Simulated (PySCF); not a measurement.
# C7H16O2S: NMR shielding calculation

- system: C7H16O2S, SMILES CCCOCS[C@H](C)OC
- method: GIAO PBE0/6-31G* NMR shielding, non-relativistic, gas phase (PySCF 2.14.0)

The geometry comes from this level: GFN2-xTB. Figures and captions count atoms from 1; the log counts them from 0 in places.

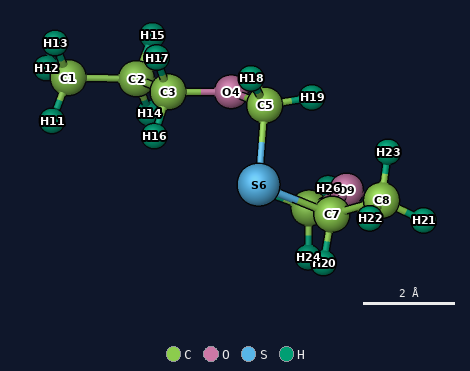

**Figure 1.** The input geometry (ball-and-stick view, seen at a tilt; atoms are numbered from 1 in the order of the input). Bond lengths as drawn: C–C 1.52 Å, C–H 1.09 to 1.10 Å, C–O 1.38 to 1.42 Å and C–S 1.84 to 1.87 Å.

## Input file
```
{"job": {"xc": "PBE0", "basis": "6-31G*", "kind": "nmr", "pop": false}, "charge": 0, "multiplicity": 1}
C     -4.028373    -1.114674    -0.365842
C     -2.587899    -1.119846    -0.858909
C     -1.862209     0.160350    -0.467536
O     -0.536377     0.103889    -0.962289
C      0.234256     1.196426    -0.629713
S      0.672715     1.262095     1.158616
C      2.439431     0.663230     1.085737
C      3.352961     1.818379     0.719633
O      2.603298    -0.359185     0.174435
C      1.974037    -1.572366     0.521371
H     -4.061349    -1.029682     0.717987
H     -4.529402    -2.034699    -0.655144
H     -4.574979    -0.276197    -0.791553
H     -2.048938    -1.969434    -0.436599
H     -2.561092    -1.215816    -1.945450
H     -1.839743     0.272635     0.626453
H     -2.374009     1.039242    -0.888982
H     -0.270678     2.144954    -0.851411
H      1.172666     1.109420    -1.176921
H      2.621684     0.327503     2.117303
H      4.388266     1.486727     0.750147
H      3.210799     2.635002     1.421204
H      3.130708     2.166378    -0.286185
H      2.314399    -1.921916     1.502844
H      0.885981    -1.459413     0.536636
H      2.252803    -2.290389    -0.246298
```

The first line tells a small driver script what to run in PySCF; the rest is the geometry in Å.

Hardware: 1 CPU thread, shared host.

Launch command:
```bash
OMP_NUM_THREADS=1 python <driver script> task.json out
```

## Log
```
coarse grid: 21320 points
cycle   1  E = -824.3054192496  dE =  1.068e+00  |g| = 7.531e-01  |ddm| = 4.463e+00
cycle   2  E = -824.2093268465  dE =  9.609e-02  |g| = 1.051e+00  |ddm| = 1.613e+00
cycle   3  E = -824.4222003792  dE = -2.129e-01  |g| = 1.265e-01  |ddm| = 1.015e+00
cycle   4  E = -824.4256553606  dE = -3.455e-03  |g| = 3.786e-02  |ddm| = 1.762e-01
cycle   5  E = -824.4260060518  dE = -3.507e-04  |g| = 9.474e-03  |ddm| = 4.598e-02
cycle   6  E = -824.4260266620  dE = -2.061e-05  |g| = 2.816e-03  |ddm| = 1.164e-02
cycle   7  E = -824.4260285993  dE = -1.937e-06  |g| = 4.768e-04  |ddm| = 3.510e-03
final grid: 198576 points
cycle   8  E = -824.3276147752  dE = -4.083e-05  |g| = 1.431e-02  |ddm| = 3.400e-02
cycle   9  E = -824.3275892306  dE =  2.554e-05  |g| = 1.828e-02  |ddm| = 2.689e-02
cycle  10  E = -824.3276628136  dE = -7.358e-05  |g| = 1.574e-03  |ddm| = 1.484e-02
cycle  11  E = -824.3276633385  dE = -5.249e-07  |g| = 2.366e-04  |ddm| = 1.663e-03
cycle  12  E = -824.3276633496  dE = -1.114e-08  |g| = 1.013e-04  |ddm| = 4.379e-04
cycle  13  E = -824.3276633523  dE = -2.661e-09  |g| = 2.798e-05  |ddm| = 1.536e-04
cycle  14  E = -824.3276633525  dE = -1.821e-10  |g| = 4.822e-06  |ddm| = 2.849e-05
```

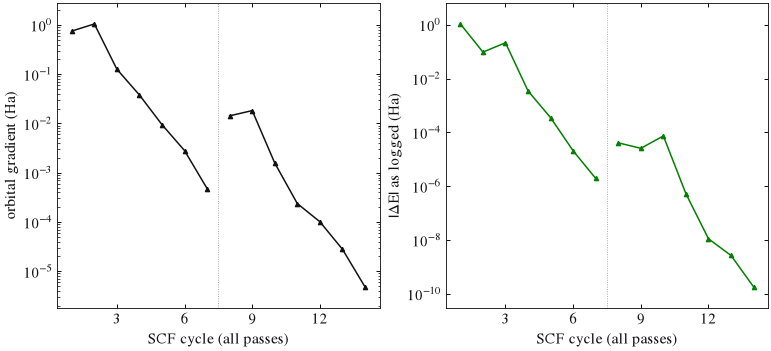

**Figure 2.** Convergence of the self-consistent field: orbital gradient and size of the energy change against the SCF cycle. The dotted line marks the change from a coarse to the final integration grid. The first 7 cycles use a coarse grid, the final grid takes over at cycle 8, and the field converges after 14 cycles in all.

```
converged SCF energy = -824.3276633525

GIAO shielding tensors (ppm)
atom      isotropic    diamagn.    paramagn.     s11        s22        s33       span
  0 C      184.939     244.991     -60.052    178.429    179.629    196.760     18.331
  1 C      171.032     246.839     -75.807    156.778    173.481    182.838     26.060
  2 C      126.994     243.736    -116.741     90.853    118.273    171.857     81.004
  3 O      275.702     394.331    -118.629    246.602    275.945    304.559     57.956
  4 C      126.964     247.481    -120.517     84.013    120.672    176.207     92.194
  5 S      494.868    1058.497    -563.629    335.138    445.505    703.962    368.825
  6 C      114.503     244.409    -129.906     81.421    111.210    150.878     69.457
  7 C      168.559     249.226     -80.666    144.954    168.604    192.120     47.166
  8 O      294.940     391.477     -96.537    277.465    294.738    312.615     35.151
  9 C      140.473     249.213    -108.740    108.743    122.263    190.412     81.669
 10 H       31.525      28.471       3.053     26.992     30.472     37.110     10.118
 11 H       31.261      27.561       3.699     26.723     28.729     38.331     11.607
 12 H       31.591      28.243       3.348     27.270     29.862     37.642     10.372
 13 H       30.649      31.567      -0.918     25.672     31.376     34.900      9.228
 14 H       30.526      31.422      -0.896     25.707     30.630     35.242      9.534
 15 H       28.336      31.258      -2.922     23.054     28.769     33.185     10.131
 16 H       29.331      31.745      -2.413     25.102     29.455     33.437      8.335
 17 H       27.897      30.964      -3.067     20.840     29.331     33.520     12.680
 18 H       27.049      31.780      -4.731     21.759     28.776     30.611      8.852
 19 H       27.652      31.366      -3.714     25.261     25.412     32.283      7.023
 20 H       30.909      28.873       2.036     26.164     28.543     38.022     11.858
 21 H       31.121      29.630       1.491     26.384     29.745     37.234     10.850
 22 H       30.936      30.010       0.926     27.115     30.888     34.806      7.691
 23 H       29.458      30.797      -1.339     25.365     27.206     35.803     10.438
 24 H       28.204      31.254      -3.051     22.619     29.903     32.089      9.470
 25 H       28.852      30.951      -2.099     25.372     26.234     34.950      9.578
```

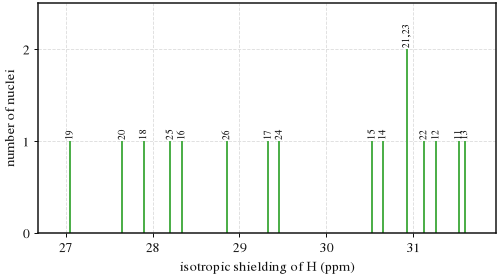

**Figure 3.** Isotropic shieldings of the hydrogen nuclei in this fixed geometry, labelled by atom number; shielding grows to the right, so chemical shift grows to the left. The least shielded is H19 (27.0 ppm), the most shielded H13 (31.6 ppm).

## Results in brief

```tsv
quantity	value
outcome	converged
total energy	−824.327663 hartree
HOMO	−6.34 eV
LUMO	1.36 eV
dipole moment	0.47 D
isotropic shielding, C	114.5 to 184.9 ppm
isotropic shielding, O	275.7 to 294.9 ppm
isotropic shielding, S	494.9 ppm
isotropic shielding, H	27.0 to 31.6 ppm
wall time	33 s
peak memory	0.89 GiB
```

Hardware used: one thread of Arm Neoverse V1. The machine was shared with other jobs.
